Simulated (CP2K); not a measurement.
## NEXAFS of trimethylsilane from linear-response TDDFT

Wanted: line positions and strengths at the C K edge of trimethylsilane.

Main program and level: CP2K 2026.2; linear-response TDDFT with core-valence separation, all-electron GAPW.

### 1. Set-up

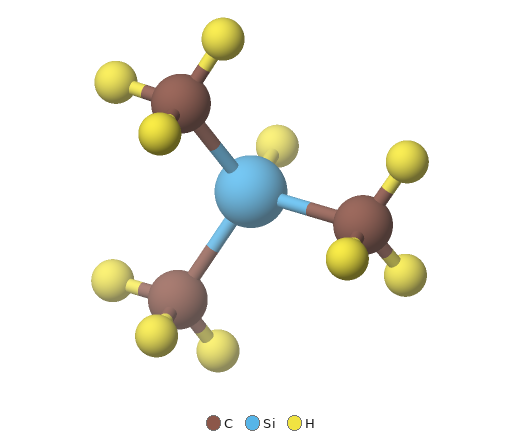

The cell as given, tilted (carbon brown, silicon blue, hydrogen yellow).

Bond lengths: C1–Si2 1.861 Å, Si2–C3 1.861 Å, Si2–C4 1.861 Å, C1–H5 1.094 Å, C1–H6 1.094 Å, C1–H7 1.094 Å, Si2–H8 1.485 Å, C3–H9 1.094 Å, C3–H10 1.094 Å, C3–H11 1.094 Å, C4–H12 1.094 Å, C4–H13 1.094 Å, C4–H14 1.094 Å. Angles: C1–Si2–C3 110.7°, C1–Si2–C4 110.7°, C1–Si2–H8 108.3°, C3–Si2–C4 110.7°, C3–Si2–H8 108.3°, C4–Si2–H8 108.3°, Si2–C1–H5 110.9°, Si2–C1–H6 111.0°, Si2–C1–H7 110.9°, H5–C1–H6 108.0°, H5–C1–H7 107.9°, H6–C1–H7 108.0°, Si2–C3–H9 110.9°, Si2–C3–H10 111.0°.

### 2. Relaxing the start structure

The start structure is a rough guess, built from the bonding pattern.

run.inp reads:

```
&GLOBAL
  PROJECT mol
  RUN_TYPE GEO_OPT
  PRINT_LEVEL LOW
  PREFERRED_DIAG_LIBRARY SCALAPACK
&END GLOBAL
&MOTION
  &GEO_OPT
    OPTIMIZER BFGS
    MAX_ITER 60
    MAX_FORCE 6.0E-4
    MAX_DR 6.0E-3
    RMS_DR 3.0E-3
  &END GEO_OPT
&END MOTION
&FORCE_EVAL
  &DFT
    BASIS_SET_FILE_NAME BASIS_MOLOPT_UZH
    POTENTIAL_FILE_NAME POTENTIAL_UZH
    CHARGE 0
    &MGRID
      CUTOFF 320
      REL_CUTOFF 40
    &END MGRID
    &SCF
      EPS_SCF 1.0E-6
      MAX_SCF 60
    &END SCF
    &XC
      &XC_FUNCTIONAL PBE
      &END XC_FUNCTIONAL
    &END XC
  &END DFT
  &SUBSYS
    &CELL
      ABC 12 12 12
      PERIODIC XYZ
    &END CELL
    &TOPOLOGY
      &CENTER_COORDINATES
      &END CENTER_COORDINATES
    &END TOPOLOGY
    &COORD
      C     0.177100    1.688800   -0.501100
      Si   -0.110600    0.112600    0.444800
      C    -1.531400   -0.841300   -0.285500
      C     1.432300   -0.926900    0.473100
      H    -0.719600    2.315800   -0.497100
      H     0.437600    1.478700   -1.542900
      H     0.994200    2.266300   -0.058400
      H    -0.458500    0.466800    1.844200
      H    -1.721800   -1.755700    0.284300
      H    -1.321300   -1.126000   -1.320900
      H    -2.447700   -0.243200   -0.279000
      H     1.729900   -1.214200   -0.539900
      H     2.263800   -0.379300    0.926900
      H     1.275900   -1.842300    1.051600
    &END COORD
    &KIND C
      BASIS_SET TZV2P-MOLOPT-PBE-GTH-q4
      POTENTIAL GTH-PBE-q4
    &END KIND
    &KIND Si
      BASIS_SET TZV2P-MOLOPT-PBE-GTH-q4
      POTENTIAL GTH-PBE-q4
    &END KIND
    &KIND H
      BASIS_SET TZV2P-MOLOPT-PBE-GTH-q1
      POTENTIAL GTH-PBE-q1
    &END KIND
  &END SUBSYS
&END FORCE_EVAL
```

Started as:

```bash
$ OMP_NUM_THREADS=2 cp2k.psmp -i run.inp -o run.out
```

Numbers of over 12 decimals in the logs are rounded to 6 here.

Log:

```text
 [... set-up and first SCF ...]
    12 DIIS/Diag.  0.86E-06    1.9     0.00000058       -26.9649578277 -1.76E-11
  *** SCF run converged in    12 steps ***
  Electronic density on regular grids:        -26.0000000001       -0.0000000001
  Core density on regular grids:               25.9999999976       -0.0000000024
  Total charge density on r-space grids:       -0.0000000025
  Total charge density g-space grids:          -0.0000000025
  Overlap energy of the core charge distribution:               2.59883e-06
[...]
Total charge density on r-space grids:       -0.0000000025
  Total charge density g-space grids:          -0.0000000025
  Overlap energy of the core charge distribution:               2.22568e-06
  Self energy of the core charge distribution:                -64.316579
  Core Hamiltonian energy:                                     19.741218
  Hartree energy:                                              27.654344
  Exchange-correlation energy:                                -10.044586
  Total energy:                                               -26.965599
 ENERGY| Total FORCE_EVAL ( QS ) energy [hartree]            -26.965599
```

It took 1.8 min on 2 threads of Arm Neoverse N1, shared host; peak memory 0.99 GiB.

The optimisation converged. Bond lengths (Å): C1–Si2 1.879, Si2–C3 1.879, Si2–C4 1.879, C–H 1.099, Si–H 1.501.

### 3. C K edge, PBEh(45%), aug-pc-1

One atom of each bonding pattern is excited: C1 (bonded to Si and 3 H), counted 3 times.

run.inp reads:

```
&GLOBAL
  PROJECT mol
  RUN_TYPE ENERGY
  PRINT_LEVEL LOW
  PREFERRED_DIAG_LIBRARY SCALAPACK
&END GLOBAL
&FORCE_EVAL
  &DFT
    BASIS_SET_FILE_NAME EMSL_BASIS_SETS
    POTENTIAL_FILE_NAME POTENTIAL
    AUTO_BASIS RI_XAS MEDIUM
    CHARGE 0
    &MGRID
      CUTOFF 300
      REL_CUTOFF 50
      NGRIDS 5
    &END MGRID
    &QS
      METHOD GAPW
    &END QS
    &POISSON
      PERIODIC NONE
      PSOLVER WAVELET
    &END POISSON
    &SCF
      SCF_GUESS ATOMIC
      EPS_SCF 1.0E-07
      MAX_SCF 60
    &END SCF
    &XC
      &XC_FUNCTIONAL
        &HYB_GGA_XC_PBEH
          _BETA 0.45
        &END HYB_GGA_XC_PBEH
      &END XC_FUNCTIONAL
      &HF
        FRACTION 0.45
        &MEMORY
          MAX_MEMORY 6000
        &END MEMORY
      &END HF
    &END XC
    &XAS_TDP
      &DONOR_STATES
        DEFINE_EXCITED BY_INDEX
        ATOM_LIST 1
        STATE_TYPES 1s
        N_SEARCH 8
        LOCALIZE
      &END DONOR_STATES
      TAMM_DANCOFF T
      N_EXCITED 30
      GRID C 150 200
      &KERNEL
        RI_REGION 3
        &XC_FUNCTIONAL
          &HYB_GGA_XC_PBEH
            _BETA 0.45
          &END HYB_GGA_XC_PBEH
        &END XC_FUNCTIONAL
        &EXACT_EXCHANGE
          FRACTION 0.45
        &END EXACT_EXCHANGE
      &END KERNEL
    &END XAS_TDP
    &LOCALIZE
    &END LOCALIZE
  &END DFT
  &SUBSYS
    &CELL
      ABC 13 13 13
      PERIODIC NONE
    &END CELL
    &TOPOLOGY
      &CENTER_COORDINATES
      &END CENTER_COORDINATES
    &END TOPOLOGY
    &COORD
      C     0.178215    1.703663   -0.504388
      Si   -0.113451    0.115515    0.456730
      C    -1.545709   -0.848493   -0.285051
      C     1.444783   -0.934727    0.477628
      H    -0.719042    2.339312   -0.507745
      H     0.440103    1.489875   -1.551598
      H     0.999935    2.289431   -0.067597
      H    -0.464358    0.474149    1.871100
      H    -1.742293   -1.771083    0.279768
      H    -1.331627   -1.133139   -1.326397
      H    -2.470274   -0.253344   -0.285431
      H     1.741721   -1.221985   -0.542264
      H     2.286464   -0.390735    0.930118
      H     1.295535   -1.858439    1.055128
    &END COORD
    &KIND C
      BASIS_SET aug-pc-1
      POTENTIAL ALL
    &END KIND
    &KIND Si
      BASIS_SET aug-pc-1
      POTENTIAL ALL
    &END KIND
    &KIND H
      BASIS_SET aug-pc-1
      POTENTIAL ALL
    &END KIND
  &END SUBSYS
&END FORCE_EVAL
```

Log:

```text
[banner, memory and clock lines left out]
 [... set-up lines ...]
 [... banner ...]
 TOTAL NUMBERS AND MAXIMUM NUMBERS
  Total number of            - Atomic kinds:                                   3
                             - Atoms:                                         14
                             - Shell sets:                                    82
                             - Shells:                                        88
                             - Primitive Cartesian functions:                138
                             - Cartesian basis functions:                    194
                             - Spherical basis functions:                    186
  Maximum angular momentum of the orbital basis functions:                     2
 SCF PARAMETERS         Density guess:                                    ATOMIC
                        max_scf:                                              60
                        max_scf_history:                                       0
                        max_diis:                                              4
                        eps_scf:                                        1.00E-07
                        eps_scf_history:                                0.00E+00
                        eps_diis:                                       1.00E-01
                        eps_eigval:                                     1.00E-05
                        level_shift [a.u.]:                             0.000000
                        Mixing method:                           DIRECT_P_MIXING
                        No outer SCF
 Extrapolation method: initial_guess
 Number of electrons:                                                         42
 Number of occupied orbitals:                                                 21
 Number of molecular orbitals:                                                21
 Number of orbital functions:                                                186
 Number of independent orbital functions:                                    186
 SCF WAVEFUNCTION OPTIMIZATION
  Step     Update method      Time    Convergence         Total energy    Change
     1 P_Mix/Diag. 0.40E+00   21.7     0.87911600      -410.2877309883 -4.10E+02
     2 P_Mix/Diag. 0.40E+00    5.0     0.65391645      -409.8622076009  4.26E-01
     3 P_Mix/Diag. 0.40E+00    5.1     0.45984262      -409.7015185408  1.61E-01
     4 P_Mix/Diag. 0.40E+00    5.0     0.32484746      -409.6436182663  5.79E-02
     5 P_Mix/Diag. 0.40E+00    5.0     0.23055080      -409.6232362703  2.04E-02
     6 P_Mix/Diag. 0.40E+00    5.0     0.16352928      -409.6163189596  6.92E-03
     7 P_Mix/Diag. 0.40E+00    5.0     0.11551829      -409.6141383576  2.18E-03
     8 P_Mix/Diag. 0.40E+00    5.1     0.08114345      -409.6135636379  5.75E-04
     9 DIIS/Diag.  0.76E-03    5.1     0.07258523      -409.6134934996  7.01E-05
    10 DIIS/Diag.  0.37E-04    5.1     0.00011590      -409.6138064585 -3.13E-04
    11 DIIS/Diag.  0.11E-04    4.9     0.00002284      -409.6138064642 -5.73E-09
    12 DIIS/Diag.  0.10E-04    5.0     0.00002029      -409.6138064644 -1.22E-10
    13 DIIS/Diag.  0.14E-05    5.0     0.00001681      -409.6138064646 -2.10E-10
    14 DIIS/Diag.  0.26E-06    5.0     0.00000136      -409.6138064646 -1.43E-11
    15 DIIS/Diag.  0.78E-07    5.1     0.00000008      -409.6138064646 -7.96E-13
  *** SCF run converged in    15 steps ***
  Electronic density on regular grids:        -30.4271673765       11.5728326235
  Core density on regular grids:               42.0000000000       -0.0000000000
  Hard and soft densities (Lebedev):         -241.1126171607     -229.5397850493
  Total Rho_soft + Rho1_hard - Rho1_soft      -41.9999994878
  Total charge density (r-space):               0.0000005122
  Total Rho_soft + Rho0_soft (g-space):         0.0000001292
  Overlap energy of the core charge distribution:               6.15497e-06
  Self energy of the core charge distribution:               -227.103387
  Core Hamiltonian energy:                                   -178.893383
  Hartree energy:                                              72.770319
  Exchange-correlation energy:                                 -7.972964
  Hartree-Fock Exchange energy:                               -17.757416
  GAPW| Exc from hard and soft atomic rho1:                   -14.999121
  GAPW| local Eh = 1 center integrals:                        -35.657861
  Total energy:                                              -409.613806
  !===========================================================================!
  !                              XAS TDP                                      !
  !    Starting TDDFPT driven X-rays absorption spectroscopy calculations     !
  !===========================================================================!
  # Create and initialize the XAS_TDP environment
 LOCALIZE| The spread relative to a set of orbitals is computed
 LOCALIZE| Orbitals to be localized: Those with index between          1 and        8
 LOCALIZE| Spread defined by the Berry phase operator
 LOCALIZE| Optimal unitary transformation generated by Jacobi algorithm
  XAS_TDP| Reference calculation: Restricted Closed-Shell Kohn-Sham
  XAS_TDP| Tamm-Dancoff Approximation (TDA): On
  XAS_TDP| Transition Dipole Representation: VELOCITY
  XAS_TDP| EPS_PGF_XAS: 1.0E-05 (= EPS_PGF_ORB)
  XAS_TDP| EPS_FILTER: 1.0E-10
  XAS_TDP| Radial Grid(s) Info: Kind,  na,  nr
                                   C, 150, 200
  XAS_TDP| RI Region's Radius:  3.00 Ang
  XAS_TDP| XC Kernel Functional(s) used for the kernel:
 [... set-up lines ...]
  XAS_TDP| Exact Exchange Kernel: Yes
  EXACT_EXCHANGE| Scale: 0.450
  EXACT_EXCHANGE| Potential : Coulomb
  EXACT_EXCHANGE| EPS_SCREENING: 1.0E-08
  XAS_TDP| Overlap matrix occupation:  1.00
  # Localizing core orbitals for better identification
    Spread Functional     sum_in -w_i ln(|z_in|^2)    sum_in w_i(1-|z_in|^2)
                          sum_in w_i(1-|z_in|^2)/n
    Initial Spread (Berry) :                13.5214486072       12.7042712563
                                             1.5880339070
    Localization by iterative Jacobi rotation
    Localization  for spin   1 converged in   2325 iterations
    Spread Functional     sum_in -w_i ln(|z_in|^2)    sum_in w_i(1-|z_in|^2)
                          sum_in w_i(1-|z_in|^2)/n
    Total Spread (Berry) :                   1.4891267489        1.4850074961
                                             0.1856259370
  # Diagonalize localized MOs wrt the KS matrix in the subspace of each excited
    atom for better donor state identification.
  # Assign the relevant subset of the    8  lowest energy MOs to excited atoms
                    Associated    Associated        Distance to   MO spread (Ang^2)
  Spin  MO index    atom index     atom kind    MO center (Ang)   -w_i ln(|z_ij|^2)
     1         3             1             C          4.515E-05           2.773E-02
  # Integrating the xc kernel on the atomic grids ...
      Excited atom, natoms in RI_REGION:
                 1                    6
  # Computing the RI 3-center Coulomb integrals ...
  # Computing the RI 3-center Exchange integrals for batch    1(/   1) of 1 atoms of kind: C
  # Start of calculations for donor state of type 1s for atom   1 of kind C
    The following localized MO(s) have been associated with the donor state(s)
    based on the overlap with the components of a minimal STO basis:
                                             Spin   MO index     overlap(sum)
                                                1          3          0.99463
    The next best overlap for spin 1 is 0.00000 for MO with index    1
    Mulliken population analysis retricted to the associated MO(s) yields:
                                                  Spin  MO index     charge
                                                     1         3      0.995
    Calculations done:
    First singlet XAS excitation energy (eV):                282.918769
  !===========================================================================!
  !     End of TDDFPT driven X-rays absorption spectroscopy calculations      !
  !===========================================================================!
 ENERGY| Total FORCE_EVAL ( QS ) energy [hartree]           -409.613806
```

Wall time 1.7 min (2 threads); peak memory 1.9 GiB; 3 min of CPU time.

186 basis functions. The leading line of an atom is its first one with 35 % of the strongest within 2.5 eV of its lowest line over the strength cut. The first lines with a strength over 0.0015, states within 0.01 eV together:

| atom | energy (eV) | states | strength, one atom |
| --- | --- | --- | --- |
| C1 (bonded to Si and 3 H), 3 alike | 282.92 | 1 | 0.0026 |
|  | 283.69 | 2 | 0.0342 |
|  | 284.33 | 1 | 0.0044 |
|  | 284.58 | 1 | 0.0040 |
|  | 284.68 | 1 | 0.0110 |
|  | 284.82 | 1 | 0.0017 |
|  | 284.95 | 1 | 0.0041 |

On this uncorrected scale the thresholds (GW2X ionisation energy less its shift, from the run below) lie at C1 284.9 eV; lines above them are discretised continuum.

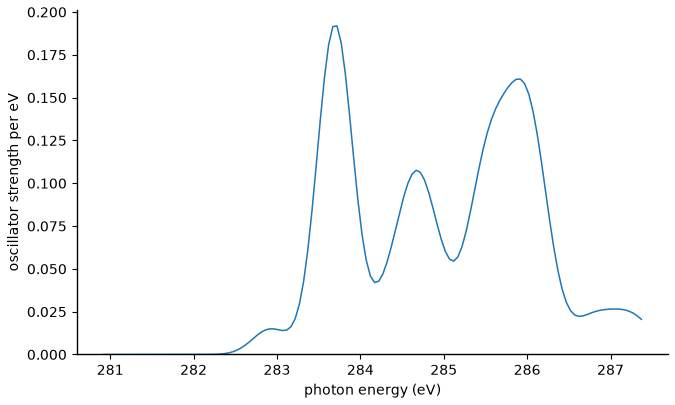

The C K spectrum of all atoms, Gaussian full width 0.5 eV.

### 4. GW2X correction, C K edge

Changed: GW2X switched on. The orbitals of the earlier run with this functional and basis are copied in, so most of the SCF is skipped.

run.inp, as its differences from that of step 3:

```diff
@@ -25,3 +25,3 @@
     &SCF
-      SCF_GUESS ATOMIC
+      SCF_GUESS RESTART
       EPS_SCF 1.0E-07
@@ -64,2 +64,4 @@
       &END KERNEL
+      &GW2X
+      &END GW2X
     &END XAS_TDP
```

Log:

```text
 [... SCF ...]
 Total energy:                                              -409.613806
 [...]
  # Start of calculations for donor state of type 1s for atom   1 of kind C
    The following localized MO(s) have been associated with the donor state(s)
    based on the overlap with the components of a minimal STO basis:
                                             Spin   MO index     overlap(sum)
                                                1          3          0.99463
    The next best overlap for spin 1 is 0.00000 for MO with index    1
    Mulliken population analysis retricted to the associated MO(s) yields:
                                                  Spin  MO index     charge
                                                     1         3      0.995
    - GW2X correction for donor MO with spin  1 and MO index    3:
                             iteration                convergence (eV)
                                     1                       11.585100
                                     2                        1.642483
                                     3                        0.015110
                                     4                        0.000001
      Final GW2X shift for this donor MO (eV):   5.798420
    Calculations done:
    First singlet XAS excitation energy (eV):                288.717186
    Ionization potentials for XPS (GW2X):                    290.741056
  !===========================================================================!
  !     End of TDDFPT driven X-rays absorption spectroscopy calculations      !
  !===========================================================================!
 ENERGY| Total FORCE_EVAL ( QS ) energy [hartree]           -408.345229
```

It took 35 s on 2 threads; peak memory 1.9 GiB; 61 s of CPU time.

The closing ENERGY line (-408.345 Ha) differs from the SCF total energy (-409.614 Ha); it is printed after the GW2X step and isn't used here.

Against PBEh(45%) in aug-pc-1, the leading line moves by +5.80 eV, to 289.49 eV.

| atom | GW2X shift (eV) | core ionisation energy (eV) | leading line (eV) | term value (eV) |
| --- | --- | --- | --- | --- |
| C1 | 5.80 | 290.74 | 289.49 | 1.25 |

### 5. Another functional, C K edge

Changed: functional from PBEh(45%) to PBEh(60%).

run.inp, as its differences from that of step 3:

```diff
@@ -32,3 +32,3 @@
         &HYB_GGA_XC_PBEH
-          _BETA 0.45
+          _BETA 0.60
         &END HYB_GGA_XC_PBEH
@@ -36,3 +36,3 @@
       &HF
-        FRACTION 0.45
+        FRACTION 0.6
         &MEMORY
@@ -57,3 +57,3 @@
           &HYB_GGA_XC_PBEH
-            _BETA 0.45
+            _BETA 0.60
           &END HYB_GGA_XC_PBEH
@@ -61,3 +61,3 @@
         &EXACT_EXCHANGE
-          FRACTION 0.45
+          FRACTION 0.6
         &END EXACT_EXCHANGE
```

Log:

```text
 [... SCF ...]
 Total energy:                                              -409.651920
 [...]
  # Start of calculations for donor state of type 1s for atom   1 of kind C
    The following localized MO(s) have been associated with the donor state(s)
    based on the overlap with the components of a minimal STO basis:
                                             Spin   MO index     overlap(sum)
                                                1          3          0.99520
    The next best overlap for spin 1 is 0.00000 for MO with index    1
    Mulliken population analysis retricted to the associated MO(s) yields:
                                                  Spin  MO index     charge
                                                     1         3      0.995
    Calculations done:
    First singlet XAS excitation energy (eV):                287.653713
  !===========================================================================!
  !     End of TDDFPT driven X-rays absorption spectroscopy calculations      !
  !===========================================================================!
 ENERGY| Total FORCE_EVAL ( QS ) energy [hartree]           -409.651920
```

The job ended after 1.9 min (2 threads; peak memory 1.9 GiB; 3.3 min of CPU time).

Against PBEh(45%) in aug-pc-1, the leading line moves by +4.63 eV, to 288.32 eV; the strength of C1's goes from 0.0342 to 0.0668. The next line of C1 over the strength cut lies 0.81 eV higher, against 0.64.

(Part 1 of 2 ends here.)

[Banner, clock and machine lines of the logs are left out without a mark of their own.]

[Logs are printed without paths, hosts, clocks, repeated set-up lines and the standing remarks that a program may print on its own settings, such as how far it seeks lower states.]

[Hosts, paths, dates, database ids (printed as entryN), source tags and the programs' standing remarks are cut or masked in the printed files.]
